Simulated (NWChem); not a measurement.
Single-point calculation, with input and output: BSiH5

- system: BSiH5
- method: wB97X-D3/STO-3G, RKS, dispersion own D3(0) (NWChem 7.3.0)

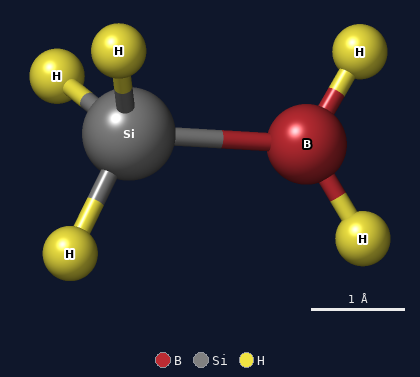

Figure 1. The structure (ball-and-stick view, seen at a tilt).

Input
```
start bh5si
memory 2200 mb

geometry units atomic noautosym nocenter noautoz
  B   5.25147331 -3.73576178 -7.00529033
  Si  1.49343166 -3.34105469 -7.38977401
  H   6.62099563 -2.40235213 -8.21282533
  H   6.21532812 -5.24126879 -5.62545011
  H   0.78727880 -0.68940988 -6.73899013
  H   0.80908624 -3.75309057 -10.09423666
  H  -0.05578472 -5.07786417 -5.81387470
  bqC      0.835958    -0.339811     0.037265
  bqO     -0.816796     1.537632    -0.772860
  bqCu    -4.113613     1.404596    -0.019993
  bqH      0.388660    -2.230104    -0.710310
  bqH      2.743070     0.136400    -0.642091
  bqH      0.962759    -0.508752     2.108027
end

basis spherical bse
  B library STO-3G
  Si library STO-3G
  H library STO-3G
  bqC library C STO-3G
  bqO library O STO-3G
  bqCu library Cu STO-3G
  bqH library H STO-3G
end

dft
  xc wb97x-d3
  grid fine
  convergence energy 1e-08
  iterations 100
  mulliken
  print low
end

task dft
```

Machine: 1 thread of Intel Xeon (Granite Rapids), 16 GiB of memory available, shared host.

Run as:
```bash
nwchem bh5si.nw > bh5si.out
```

Output
```
Northwest Computational Chemistry Package (NWChem) 7.3.0
             --------------------------------------------------------

           Job information
           ---------------

    nwchem branch   = 7.3.0
    use scalapack   = T
    input           = bh5si.nw
    prefix          = bh5si.
    data base       = ./bh5si.db
    status          = startup
    nproc           =        1

           Memory information
           ------------------

    heap     =     72089596 doubles =      550.0 Mbytes
    stack    =     72089601 doubles =      550.0 Mbytes
    global   =    144179200 doubles =     1100.0 Mbytes (distinct from heap & stack)
    total    =    288358397 doubles =     2200.0 Mbytes
    verify   = yes
    hardfail = no

           Directory information
           ---------------------

  0 permanent = .
  0 scratch   = .

                                NWChem Input Module
                                -------------------

                             Geometry "geometry" -> ""
                             -------------------------

 Output coordinates in a.u. (scale by  1.000000000 to convert to a.u.)

  No.       Tag          Charge          X              Y              Z
 ---- ---------------- ---------- -------------- -------------- --------------
    1 B                    5.0000     5.25147331    -3.73576178    -7.00529033
    2 Si                  14.0000     1.49343166    -3.34105469    -7.38977401
    3 H                    1.0000     6.62099563    -2.40235213    -8.21282533
    4 H                    1.0000     6.21532812    -5.24126879    -5.62545011
    5 H                    1.0000     0.78727880    -0.68940988    -6.73899013
    6 H                    1.0000     0.80908624    -3.75309057   -10.09423666
    7 H                    1.0000    -0.05578472    -5.07786417    -5.81387470
    8 bqC                  0.0000     0.83595800    -0.33981100     0.03726500
    9 bqO                  0.0000    -0.81679600     1.53763200    -0.77286000
   10 bqCu                 0.0000    -4.11361300     1.40459600    -0.01999300
   11 bqH                  0.0000     0.38866000    -2.23010400    -0.71031000
   12 bqH                  0.0000     2.74307000     0.13640000    -0.64209100
   13 bqH                  0.0000     0.96275900    -0.50875200     2.10802700

      Atomic Mass
      -----------

      B                 11.009310
      Si                27.976930
      H                  1.007825

 Effective nuclear repulsion energy (a.u.)      47.5644254648

            Nuclear Dipole moment (a.u.)
            ----------------------------
        X                 Y               Z
 ---------------- ---------------- ----------------
    61.5423138600   -82.6175601000  -174.9686647200

            XYZ format geometry
            -------------------
    13
 geometry
 B                     2.77896020    -1.97688014    -3.70704027
 Si                    0.79029006    -1.76801013    -3.91050028
 H                     3.50368025    -1.27127009    -4.34604031
 H                     3.28901024    -2.77356020    -2.97686021
 H                     0.41661003    -0.36482002    -3.56612026
 H                     0.42815003    -1.98605014    -5.34164039
 H                    -0.02952000    -2.68709019    -3.07657022
 bqC                   0.44236995    -0.17982025     0.01971979
 bqO                  -0.43222986     0.81367987    -0.40897993
 bqCu                 -2.17683041     0.74328025    -0.01057984
 bqH                   0.20567003    -1.18012030    -0.37587989
 bqH                   1.45157024     0.07217978    -0.33977995
 bqH                   0.50947016    -0.26921998     1.11551993

 ==============================================================================
                                internuclear distances
 ------------------------------------------------------------------------------
       center one      |      center two      | atomic units |       a.u.
 ------------------------------------------------------------------------------
    2 Si               |   1 B                |     3.79822  |     3.79822
    3 H                |   1 B                |     2.26091  |     2.26091
    4 H                |   1 B                |     2.25821  |     2.25821
    5 H                |   2 Si               |     2.82018  |     2.82018
    6 H                |   2 Si               |     2.81997  |     2.81997
    7 H                |   2 Si               |     2.81070  |     2.81070
    9 bqO              |   8 bqC              |     2.62920  |     2.62920
   10 bqCu             |   8 bqC              |     5.24828  |     5.24828
   10 bqCu             |   9 bqO              |     3.38430  |     3.38430
   11 bqH              |   8 bqC              |     2.08138  |     2.08138
   11 bqH              |   9 bqO              |     3.95637  |     3.95637
   11 bqH              |  10 bqCu             |     5.82735  |     5.82735
   12 bqH              |   8 bqC              |     2.07975  |     2.07975
   12 bqH              |   9 bqO              |     3.82795  |     3.82795
   12 bqH              |  10 bqCu             |     7.00067  |     7.00067
   12 bqH              |  11 bqH              |     3.33890  |     3.33890
   13 bqH              |   8 bqC              |     2.08151  |     2.08151
   13 bqH              |   9 bqO              |     3.95652  |     3.95652
   13 bqH              |  10 bqCu             |     5.82743  |     5.82743
   13 bqH              |  11 bqH              |     3.35196  |     3.35196
   13 bqH              |  12 bqH              |     3.33899  |     3.33899
 ------------------------------------------------------------------------------
                         number of included internuclear distances:         21
 ==============================================================================

 ==============================================================================
                                 internuclear angles
 ------------------------------------------------------------------------------
        center 1       |       center 2       |       center 3       |  degrees
 ------------------------------------------------------------------------------
    2 Si               |   1 B                |   3 H                |   118.95
    2 Si               |   1 B                |   4 H                |   123.60
    3 H                |   1 B                |   4 H                |   117.45
    1 B                |   2 Si               |   5 H                |   108.79
    1 B                |   2 Si               |   6 H                |   108.78
    1 B                |   2 Si               |   7 H                |   115.11
    5 H                |   2 Si               |   6 H                |   107.33
    5 H                |   2 Si               |   7 H                |   108.28
    6 H                |   2 Si               |   7 H                |   108.28
    8 bqC              |   9 bqO              |  10 bqCu             |   121.05
    9 bqO              |   8 bqC              |  11 bqH              |   113.75
    9 bqO              |   8 bqC              |  12 bqH              |   108.20
    9 bqO              |   8 bqC              |  13 bqH              |   113.75
   10 bqCu             |   8 bqC              |  11 bqH              |    95.47
   10 bqCu             |   8 bqC              |  12 bqH              |   141.73
   10 bqCu             |   8 bqC              |  13 bqH              |    95.47
   11 bqH              |   8 bqC              |  12 bqH              |   106.72
   11 bqH              |   8 bqC              |  13 bqH              |   107.26
   12 bqH              |   8 bqC              |  13 bqH              |   106.72
    8 bqC              |   9 bqO              |  10 bqCu             |   121.05
    9 bqO              |   8 bqC              |  11 bqH              |   113.75
    9 bqO              |   8 bqC              |  12 bqH              |   108.20
    9 bqO              |   8 bqC              |  13 bqH              |   113.75
   10 bqCu             |   9 bqO              |  11 bqH              |   104.82
   10 bqCu             |   9 bqO              |  12 bqH              |   152.12
   10 bqCu             |   9 bqO              |  13 bqH              |   104.82
    9 bqO              |  12 bqH              |  11 bqH              |    66.61
    9 bqO              |  11 bqH              |  13 bqH              |    64.94
    9 bqO              |  12 bqH              |  13 bqH              |    66.61
   10 bqCu             |   9 bqO              |   8 bqC              |   121.05
   10 bqCu             |   8 bqC              |  11 bqH              |    95.47
   10 bqCu             |   8 bqC              |  12 bqH              |   141.73
   10 bqCu             |   8 bqC              |  13 bqH              |    95.47
   10 bqCu             |   9 bqO              |  11 bqH              |   104.82
   10 bqCu             |   9 bqO              |  12 bqH              |   152.12
   10 bqCu             |   9 bqO              |  13 bqH              |   104.82
   10 bqCu             |  11 bqH              |  12 bqH              |    95.76
   10 bqCu             |  11 bqH              |  13 bqH              |    73.29
   10 bqCu             |  13 bqH              |  12 bqH              |    95.75
   11 bqH              |   8 bqC              |   9 bqO              |   113.75
   11 bqH              |   8 bqC              |  10 bqCu             |    95.47
   11 bqH              |   8 bqC              |  12 bqH              |   106.72
   11 bqH              |   8 bqC              |  13 bqH              |   107.26
   11 bqH              |   9 bqO              |  10 bqCu             |   104.82
   11 bqH              |  12 bqH              |   9 bqO              |    66.61
    9 bqO              |  11 bqH              |  13 bqH              |    64.94
   10 bqCu             |  11 bqH              |  12 bqH              |    95.76
   10 bqCu             |  11 bqH              |  13 bqH              |    73.29
   11 bqH              |  12 bqH              |  13 bqH              |    60.26
   12 bqH              |   8 bqC              |   9 bqO              |   108.20
   12 bqH              |   8 bqC              |  10 bqCu             |   141.73
   12 bqH              |   8 bqC              |  11 bqH              |   106.72
   12 bqH              |   8 bqC              |  13 bqH              |   106.72
   12 bqH              |   9 bqO              |  10 bqCu             |   152.12
    9 bqO              |  12 bqH              |  11 bqH              |    66.61
    9 bqO              |  12 bqH              |  13 bqH              |    66.61
   12 bqH              |  11 bqH              |  10 bqCu             |    95.76
   12 bqH              |  13 bqH              |  10 bqCu             |    95.75
   11 bqH              |  12 bqH              |  13 bqH              |    60.26
   13 bqH              |   8 bqC              |   9 bqO              |   113.75
   13 bqH              |   8 bqC              |  10 bqCu             |    95.47
   13 bqH              |   8 bqC              |  11 bqH              |   107.26
   13 bqH              |   8 bqC              |  12 bqH              |   106.72
   13 bqH              |   9 bqO              |  10 bqCu             |   104.82
   13 bqH              |  11 bqH              |   9 bqO              |    64.94
   13 bqH              |  12 bqH              |   9 bqO              |    66.61
   13 bqH              |  11 bqH              |  10 bqCu             |    73.29
   10 bqCu             |  13 bqH              |  12 bqH              |    95.75
   13 bqH              |  12 bqH              |  11 bqH              |    60.26
 ------------------------------------------------------------------------------
                            number of included internuclear angles:         69
 ==============================================================================

                      Basis "ao basis" -> "" (spherical)
                      -----
  [basis functions not shown]

 Summary of "ao basis" -> "" (spherical)
 ------------------------------------------------------------------------------
       Tag                 Description            Shells   Functions and Types
 ---------------- ------------------------------  ------  ---------------------
 B                           STO-3G                  3        5   2s1p
 Si                          STO-3G                  5        9   3s2p
 H                           STO-3G                  1        1   1s
 bqC                         STO-3G                  3        5   2s1p
 bqO                         STO-3G                  3        5   2s1p
 bqCu                        STO-3G                  8       18   4s3p1d
 bqH                         STO-3G                  1        1   1s

                                 NWChem DFT Module
                                 -----------------

  int_init: cando_txs set to always be  F
  Caching 1-el integrals
   Time after variat. SCF:      0.1

     ---------------------------------------------
      Total Density - Mulliken Population Analysis
     ---------------------------------------------

    Atom       Charge   Shell Charges
 -----------   ------   -------------------------------------------------------
    1 B    5     4.76   1.99  1.25  1.52
    2 Si  14    13.37   2.00  1.99  5.88  1.32  2.18
    3 H    1     1.14   1.14
    4 H    1     1.13   1.13
    5 H    1     1.20   1.20
    6 H    1     1.20   1.20
    7 H    1     1.20   1.20
    8 X    0     0.00   0.00  0.00  0.00
    9 X    0     0.00  -0.00 -0.00  0.00
   10 X    0     0.00   0.00  0.00  0.00  0.00 -0.00  0.00  0.00 -0.00
   11 X    0     0.00   0.00
   12 X    0     0.00   0.00
   13 X    0     0.00   0.00
   Time prior to 1st pass:      0.1

           Memory utilization after 1st SCF pass:
           Heap Space remaining (MW):       34.43            34428940
          Stack Space remaining (MW):       72.09            72088996

   convergence    iter        energy       DeltaE   RMS-Dens  Diis-err    time
 ---------------- ----- ----------------- --------- --------- ---------  ------
 d= 0,ls=0.0,diis     1   -313.5913167081 -3.61D+02  1.07D-02  1.42D-01     1.2
 d= 0,ls=0.0,diis     2   -313.6211767782 -2.99D-02  2.67D-03  8.41D-03     1.9
 d= 0,ls=0.0,diis     3   -313.6230189502 -1.84D-03  6.59D-04  4.52D-04     3.1
 d= 0,ls=0.0,diis     4   -313.6231420710 -1.23D-04  9.71D-05  5.53D-06     4.2
 d= 0,ls=0.0,diis     5   -313.6231438934 -1.82D-06  3.99D-06  1.60D-08     5.4
 d= 0,ls=0.0,diis     6   -313.6231438974 -3.99D-09  9.54D-07  1.38D-09     6.5

         Total DFT energy =     -313.623143897429
      One electron energy =     -528.714976707649
           Coulomb energy =      194.427931788865
    Exchange-Corr. energy =      -26.899850271003
 Nuclear repulsion energy =       47.564425464850

    Dispersion correction =       -0.000674172492

 Numeric. integr. density =       24.000001582464

     Total iterative time =      6.5s

     ---------------------------------------------
      Total Density - Mulliken Population Analysis
     ---------------------------------------------

    Atom       Charge   Shell Charges
 -----------   ------   -------------------------------------------------------
    1 B    5     4.97   1.99  1.11  1.87
    2 Si  14    13.57   2.00  1.98  5.88  1.26  2.44
    3 H    1     1.05   1.05
    4 H    1     1.05   1.05
    5 H    1     1.12   1.12
    6 H    1     1.12   1.12
    7 H    1     1.12   1.12
    8 X    0     0.00   0.00  0.00  0.00
    9 X    0     0.00  -0.00 -0.00  0.00
   10 X    0     0.00   0.00  0.00  0.00  0.00 -0.00  0.00  0.00  0.00
   11 X    0     0.00   0.00
   12 X    0     0.00   0.00
   13 X    0     0.00   0.00

     -------------------------------------------
      Total Density - Lowdin Population Analysis
     -------------------------------------------

    Atom       Charge   Shell Charges
 -----------   ------   -------------------------------------------------------
    1 B    5     4.98   1.98  1.05  1.95
    2 Si  14    13.54   2.00  1.98  5.83  1.15  2.58
    3 H    1     1.05   1.05
    4 H    1     1.05   1.05
    5 H    1     1.13   1.13
    6 H    1     1.13   1.13
    7 H    1     1.13   1.13
    8 X    0     0.00   0.00  0.00  0.00
    9 X    0     0.00   0.00  0.00  0.00
   10 X    0     0.00   0.00  0.00  0.00  0.00  0.00  0.00  0.00  0.00
   11 X    0     0.00   0.00
   12 X    0     0.00   0.00
   13 X    0     0.00   0.00

 Task  times  cpu:        6.5s     wall:        6.5s
 Total times  cpu:        6.5s     wall:        6.5s
```

Key numbers

- outcome: converged
- total energy: −313.623144 hartree
- dispersion energy: −0.000674 hartree
- wall time: 7.2 s
- peak memory: 0.12 GiB
